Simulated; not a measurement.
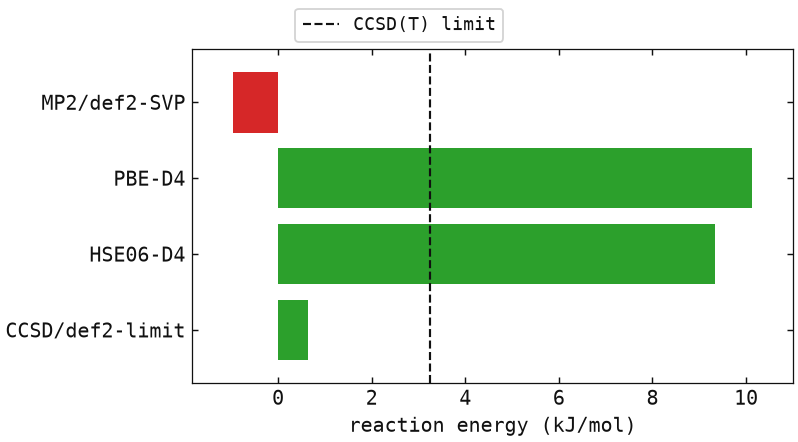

Electronic reaction energy of Si₂H₅SO₂Cl (O[SiH](O)S[SiH2]Cl) + CH₅N (CN) → CH₆ClNSi (CN[SiH2]Cl) + SiH₄SO₂ (O[SiH](O)S) (SMILES in brackets) at several levels (functionals in def2-TZVPP unless a basis is named), isolated molecules at PBE0-D4 triple-zeta geometries, minima by their frequencies, no zero-point or thermal terms. The line is frozen-core CCSD(T) at the basis limit (MP2 extrapolated from triple and quadruple zeta, plus CCSD(T) less MP2 in a smaller set). The distance of MP2/def2-SVP to the limit includes basis error.

What range do the values span, the line included?

From −1.0 kJ/mol (MP2/def2-SVP) to 10.1 kJ/mol (PBE-D4).

What do zero-point energy and temperature add?

Zero-point change −7.7 kJ/mol; at 298.15 K and 1 bar the CCSD(T) limit plus thermal terms gives an enthalpy of reaction of −5.1 and a free energy of −6.1 kJ/mol (harmonic PBE0-D4 modes, ideal gas).

Note: one conformer of each flexible molecule.
